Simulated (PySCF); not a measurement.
# Run report: H₃S₃At, single-point calculation

H₃S₃At (At(SH)3), computed with RKS PBE, At def2-SVP with ECP60, S def2-SVP, H def2-SVP; non-relativistic Hamiltonian with a scalar-relativistic core potential; density fitting (PySCF 2.14.0).

It belongs to a series of runs on one base structure; here: finer grid at the relaxed geometry.

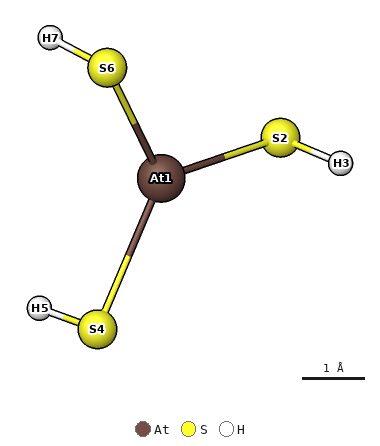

The structure (ball-and-stick view, seen at a tilt; atoms are numbered from 1 in the order of the input).

**Input**
```python
mol = gto.M(atom='''
At     0.40294     0.01721    -0.04551
S     -0.91076    -0.11313     2.28814
H     -0.93347     1.24418     2.42791
S     -0.97494     0.19785    -2.33742
H     -1.05968    -1.15660    -2.47925
S      3.08310    -0.02695    -0.06524
H      3.12803    -1.38958    -0.11745''',
    basis={'At': 'def2-SVP', 'S': 'def2-SVP', 'H': 'def2-SVP'},
    ecp={'At': 'def2-SVP'},
    charge=0, spin=0)
mf = dft.RKS(mol, xc='PBE')
mf.grids.atom_grid = (75, 302)  # f atoms: at least (60, 302), unpruned
mf = mf.density_fit()  # At def2-universal-JKFIT, S def2-universal-JKFIT, H def2-universal-JKFIT
mf.conv_tol = 1e-09; mf.max_cycle = 55
mf.kernel(dm0)
```

The script is an equivalent of the set-up of the self-consistent field. The run itself was carried out by a driver, which started from the orbitals of the step before it where there was one and computed the further properties.

Hardware: 2 threads of Arm Neoverse N1, 98 GiB of memory available, shared host.

Command:
```bash
OMP_NUM_THREADS=2 python <driver script>
```

**Log**
```
init E= -1457.96722698601
  HOMO = -0.224811682955208  LUMO = -0.13363983916488  gap/eV = 2.48091
cycle= 1 E= -1457.96722699261  delta_E= -6.61e-09  |g|= 0.000253  |ddm|= 0.000786
  HOMO = -0.224831701584029  LUMO = -0.133619404592083  gap/eV = 2.48201
cycle= 2 E= -1457.96722686873  delta_E= 1.24e-07  |g|= 0.000611  |ddm|= 0.00144
  HOMO = -0.224819314497987  LUMO = -0.133632314018333  gap/eV = 2.48132
cycle= 3 E= -1457.96722700668  delta_E= -1.38e-07  |g|= 0.00015  |ddm|= 0.00117
  HOMO = -0.224818481316752  LUMO = -0.133634582433819  gap/eV = 2.48124
cycle= 4 E= -1457.96722701645  delta_E= -9.76e-09  |g|= 3.1e-05  |ddm|= 0.00033
  HOMO = -0.224818475508593  LUMO = -0.133633761508294  gap/eV = 2.48126
cycle= 5 E= -1457.96722701688  delta_E= -4.38e-10  |g|= 2.48e-06  |ddm|= 5.72e-05
  HOMO = -0.224818751233674  LUMO = -0.133634048458876  gap/eV = 2.48126
Extra cycle  E= -1457.96722701689  delta_E= -3.41e-12  |g|= 2.9e-06  |ddm|= 8.07e-06
converged SCF energy = -1457.96722701689
```

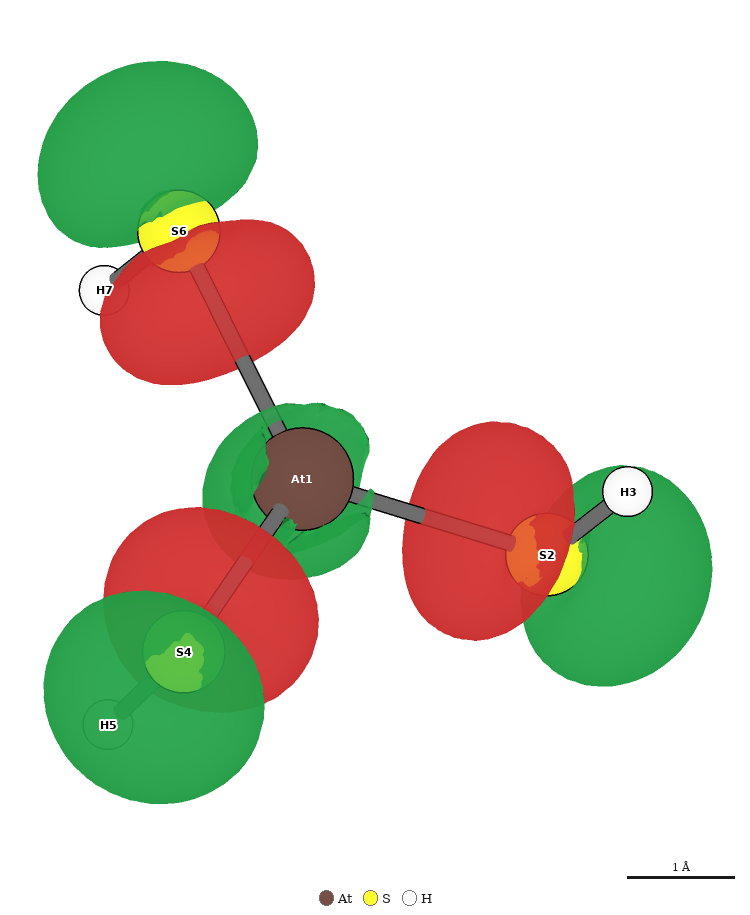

The HOMO−1 at ±0.1 Å⁻³ᐟ² (green and red are the two phases), seen at a tilt. Its energy is −6.23 eV.

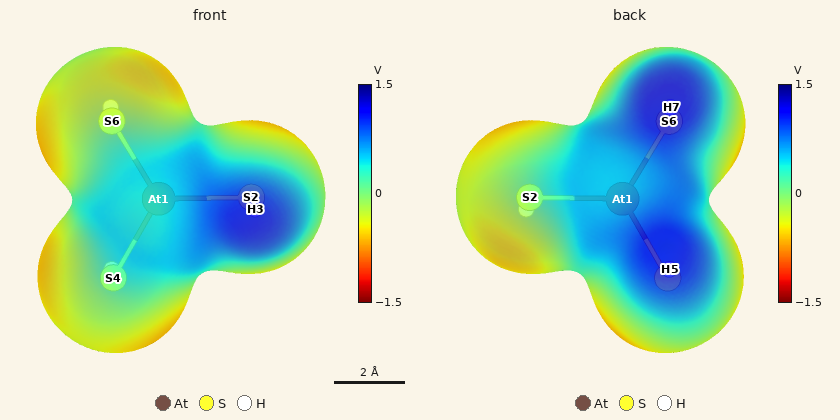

The electrostatic potential painted on the density surface at 0.001 e/bohr³, seen at a tilt and from behind; red is negative and blue positive. Its dipole moment is 0.89 D.

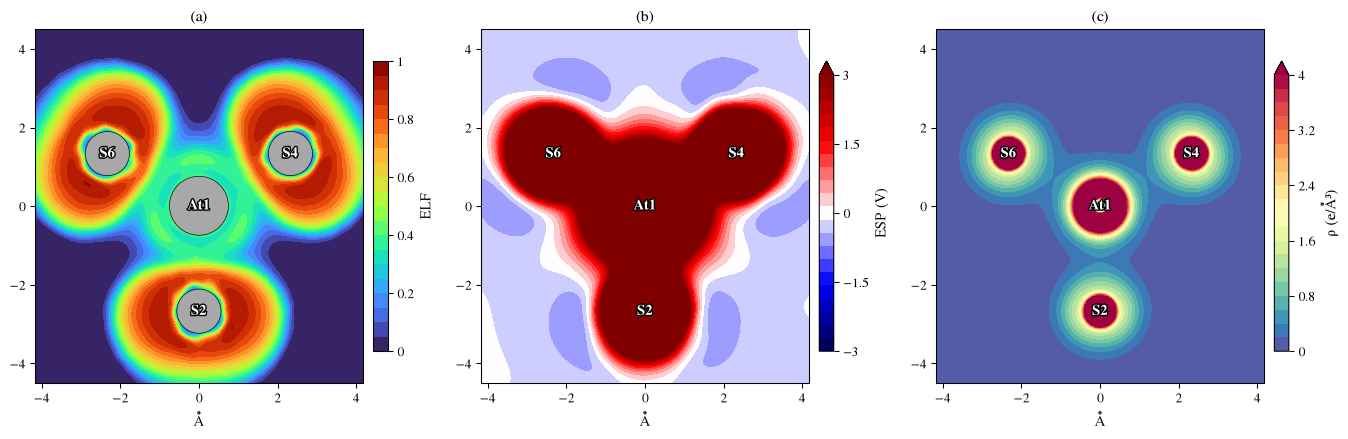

(a) ELF; (b) electrostatic potential; (c) total electron density on the plane of atoms S2, At1 and S4. Grey discs, where drawn, cover atomic cores. Atoms in the plane: At and S.

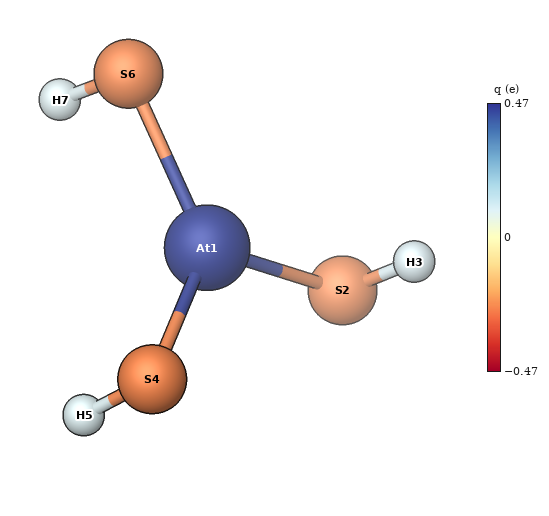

Mulliken charges, as the colour of each atom (ball-and-stick view, seen at a tilt; atoms are numbered from 1 in the order of the input). By element: At +0.45, S −0.24 and H +0.09 e.

**Results in brief**

```tsv
quantity	value
outcome	converged
total energy	−1457.967227 hartree
HOMO	−6.12 eV
LUMO	−3.64 eV
largest force (length of the vector)	0.012 eV/Å
dipole moment	0.89 D
wall time	17 s (CPU time 34 s)
peak memory	0.95 GiB
```
